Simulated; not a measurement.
# Ring statistics of amorphous silicon

Amorphous silicon at 2.29 g/cm³. 80 atoms were melted at 2500 K with the modified Tersoff potential of Kumagai and co-workers (2007) and cooled to 300 K at 10 K/ps, then annealed at 800 K for 20 ps. After that the atoms were relaxed with PBE in the fixed cell. The density was set from the start.

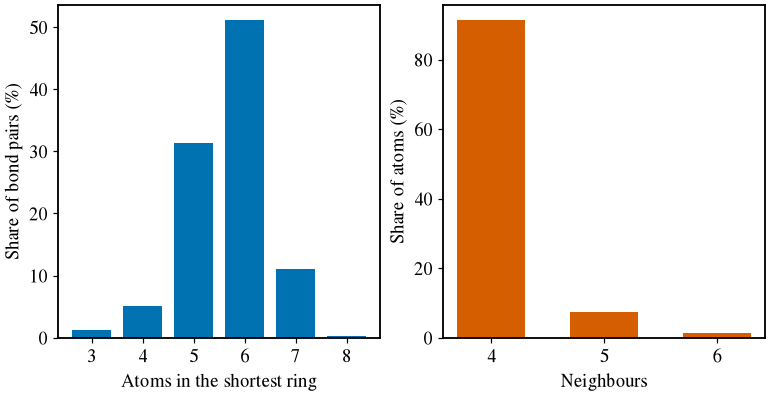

For every two bonds that meet at an atom, the left panel takes the smallest closed loop of bonds that runs through both. In crystalline silicon, germanium and diamond this is always a ring of six. Here 51 % of the pairs close in six atoms, 31 % in five and 11 % in seven. 91 % of the atoms have four neighbours, 8 % five and 1 % six. Odd rings can't occur in a diamond lattice, so they measure how far the network is from a crystal.

Values given without a source come from calculations.

The run (relaxation of atoms, PBE, Si, 80 atoms, k-mesh 1×1×1, cutoff 420 eV) took 61 s on 4 threads of Arm Neoverse V1, shared host.
